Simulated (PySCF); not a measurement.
# revPBE/6-31G(d) (spherical functions) run of C4H6 (1,3-butadiene)

What is the vertical ionisation energy of C4H6 (1,3-butadiene) at revPBE/6-31G* (spherical functions)? Input form: a Python script.

Program for the calculation: PySCF 2.14.0.

1 further run of the same task is left out (set aside as unsound or not needed).

**1. Starting point**

C4H6: 10 atoms, total charge 0, spin state singlet. As SMILES, `C=CC=C`. The shape is that of a PBE0-D4/def2-TZVP optimisation. This is one conformer, not always the lowest.

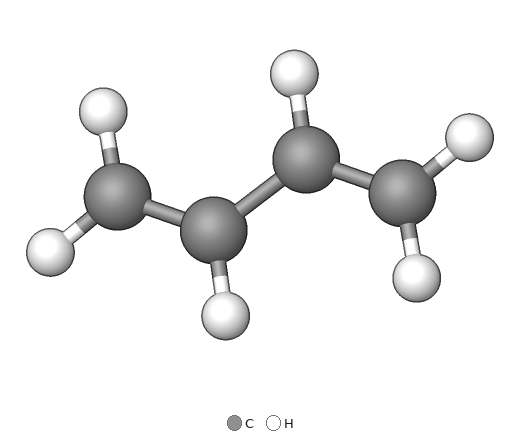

Viewed from a chosen angle; carbon grey, hydrogen white.

**2. The energy at revPBE/6-31G(d) (spherical functions)**

Contents of calc.py:

```python
from pyscf import gto, dft

molecule = gto.M(
    atom='''
C       -1.238700       0.817200      -1.071400
C       -0.552400       0.453400       0.010700
C        0.569100      -0.463500      -0.010200
C        1.255300      -0.827500       1.072000
H       -0.984700       0.433100      -2.054200
H       -2.072000       1.506400      -1.011400
H       -0.830800       0.855200       0.982800
H        0.847600      -0.865200      -0.982300
H        1.001000      -0.443600       2.054900
H        2.088600      -1.516600       1.012000
''',
    basis='6-31g*',
    verbose=3,
    max_memory=1860,
)

mf = dft.RKS(molecule)
mf.xc = 'revpbe'
mf.conv_tol = 1e-10
mf.grids.level = 5
mf.kernel()
if not mf.converged:
    mf = mf.newton().run(mf.mo_coeff, mf.mo_occ)

e_tot = mf.e_tot
print(f'total energy: {e_tot:.8f} hartree')
```

On the command line:

```bash
$ OMP_NUM_THREADS=1 python calc.py
```

Standard output:

```text
converged SCF energy = -155.938406512487
total energy: -155.93840651 hartree
```

Wall time 9.3 s (1 thread of Intel Xeon 6975P-C (Granite Rapids), shared host); peak memory 0.35 GiB.

**3. The doublet cation, same level**

Contents of start.xyz:

```xyz
10
C4H6
C     -1.238700     0.817200    -1.071400
C     -0.552400     0.453400     0.010700
C      0.569100    -0.463500    -0.010200
C      1.255300    -0.827500     1.072000
H     -0.984700     0.433100    -2.054200
H     -2.072000     1.506400    -1.011400
H     -0.830800     0.855200     0.982800
H      0.847600    -0.865200    -0.982300
H      1.001000    -0.443600     2.054900
H      2.088600    -1.516600     1.012000
```

Contents of run.py:

```python
from pyscf import gto, dft

mol = gto.Mole()
mol.atom = 'start.xyz'
mol.max_memory = 1860
mol.spin = 1
mol.verbose = 3
mol.basis = '6-31g*'
mol.charge = 1
mol.build()

mf = dft.UKS(mol)
mf.xc = 'revpbe'
mf.conv_tol = 1e-10
mf.grids.level = 5
mf.kernel()
if not mf.converged:
    mf = mf.newton().run(mf.mo_coeff, mf.mo_occ)

etot = mf.e_tot
print(f'total energy: {etot:.8f} hartree')
```

On the command line:

```bash
$ OMP_NUM_THREADS=1 python run.py
```

Standard output:

```text
converged SCF energy = -155.622214400871  <S^2> = 0.75839722  2S+1 = 2.0083797
total energy: -155.62221440 hartree
```

It took 17 s on 1 thread of Intel Xeon 6975P-C (Granite Rapids), shared host; peak memory 0.36 GiB.

**4. Results**

Level: revPBE/6-31G* (spherical functions).

```
                                          quantity          value
                        singlet C4H6: total energy  -155.93841 Eh
                       singlet C4H6: dipole moment         0.00 D
                         singlet C4H6: HOMO energy       -5.42 eV
                         singlet C4H6: LUMO energy       -1.29 eV
                       singlet C4H6: HOMO–LUMO gap        4.13 eV
                      doublet cation: total energy  -155.62221 Eh
doublet cation: HOMO energy (highest over α and β)      -12.92 eV
 doublet cation: LUMO energy (lowest over α and β)      -11.76 eV
                              doublet cation: ⟨S²⟩          0.758
vertical ionisation energy (to the doublet cation)       8.604 eV
```

What this shows: Removing an electron at fixed nuclei costs 8.60 eV (830 kJ/mol). −ε(HOMO) before ionisation, 5.42 eV, is 3.18 eV below this ionisation energy. Mulliken charges (singlet C4H6) run from -0.37 on C1 to +0.15 on H6.
